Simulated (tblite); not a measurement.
## CH8B2OSi: energy and gradient calculation

System: CH8B2OSi, multiplicity 3.
Method: IPEA1-xTB, U-SCC (tblite 0.8.0).

The geometry is that of the parent species in another charge or spin state. The geometry comes from this level: GFN2-xTB.

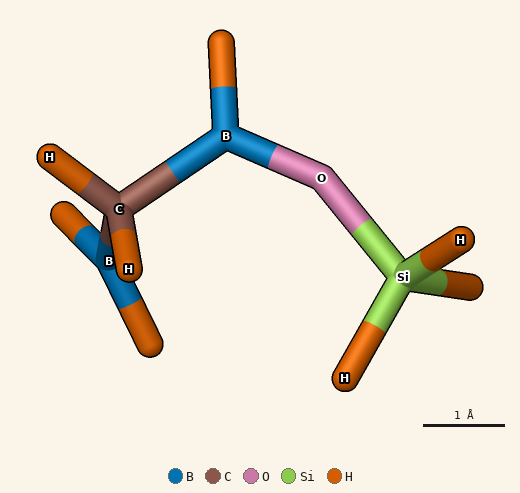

Fig. 1: The input geometry (stick view, seen at a tilt). Bond lengths as drawn: B–C 1.56 to 1.60 Å, B–H 1.17 to 1.18 Å, B–O 1.32 Å, C–H 1.09 Å, H–Si 1.46 to 1.47 Å and O–Si 1.62 Å.

## Key numbers

| quantity | value |
| --- | --- |
| outcome | converged |
| total energy | −16.691719 hartree |
| largest force | 2.355 eV/Å |
| dipole moment | 4.02 D |
| hardware | 1 thread of Intel Xeon @ 2.50GHz (Skylake/Cascade Lake), 189 GiB of memory available, shared host |
| peak memory | 0.067 GiB |

## Input (job.py)
```python
# IPEA1-xTB energy and gradient with ASE
import json
import numpy as np
from ase import Atoms
from ase.units import Bohr
from tblite.ase import TBLite
from ase.units import kcal, mol as mol_
from ase.units import Debye

molecule = Atoms(["B", "C", "B", "O", "Si", "H", "H", "H", "H", "H", "H", "H", "H"], positions=Bohr * np.array([
    [-2.075883, 3.220585, 0.365681],
    [-1.127108, 1.194005, 2.275419],
    [1.678417, 0.514497, 1.364628],
    [2.085237, -1.204115, -0.386903],
    [1.166377, -3.244339, -2.463995],
    [-1.665775, 5.365707, 0.720005],
    [-3.133582, 2.609939, -1.480052],
    [-2.255861, -0.525949, 2.218331],
    [-1.045718, 1.893524, 4.206455],
    [3.448145, 1.555944, 2.229537],
    [-1.573197, -3.650686, -2.440959],
    [2.504945, -5.548992, -1.734466],
    [1.994001, -2.180120, -4.873660],
]))
start = molecule.get_positions()

molecule.calc = TBLite(
    method="IPEA1-xTB",
    charge=0,
    multiplicity=3,
    accuracy=0.1,
    spin_polarization=1.0,
    verbosity=0,
)
print(f"Energy: {molecule.get_potential_energy() / (kcal / mol_):.6f} kcal/mol")
print(f"Dipole: {np.linalg.norm(molecule.get_dipole_moment()) / Debye:.4f} D")
for a, q in zip(molecule, molecule.get_charges()):
    print(f"{a.symbol}{a.index + 1} {q:+.4f}")
print("Forces (eV/angstrom):")
for a, F in zip(molecule, molecule.get_forces()):
    print(f"{a.symbol:<2} {F[0]:11.6f} {F[1]:11.6f} {F[2]:11.6f}")
json.dump(dict(energy=molecule.get_potential_energy(), forces=molecule.get_forces().tolist(), dipole=molecule.get_dipole_moment().tolist(), charges=molecule.get_charges().tolist(),
               symbols=molecule.get_chemical_symbols(), start=start.tolist(), final=molecule.positions.tolist()), open("results.json", "w"))
```

Launch command:
```bash
python job.py
```

## Log
```
Energy: -10474.212046 kcal/mol
Dipole: 4.0152 D
B1 -0.1891
C2 -0.0102
B3 +0.0157
O4 -0.1685
Si5 +0.2736
H6 -0.0424
H7 -0.0226
H8 +0.0743
H9 +0.0627
H10 +0.0614
H11 -0.0051
H12 -0.0294
H13 -0.0204
Forces (eV/angstrom):
B     0.854423    1.409410   -1.681984
C    -0.070523   -1.259788    1.954707
B     0.038528    1.493553   -0.217958
O    -0.783206   -1.071043   -1.268969
Si    0.421193   -0.560017   -0.229241
H     0.101328    0.534552    0.309249
H    -0.384004   -0.535631   -0.292977
H    -0.006036   -0.596782    0.278897
H    -0.324006    0.078108    0.533457
H     0.107054    0.382458    0.618883
H     0.654577    0.103662   -0.014556
H    -0.366509    0.331848   -0.407339
H    -0.242819   -0.310331    0.417832
```

Time and hardware: the tblite run behind this (13 atoms in its input) took 0.49 s on one thread of Intel Xeon at 2.5 GHz (Skylake/Cascade Lake). The machine was shared, so the time is rough.
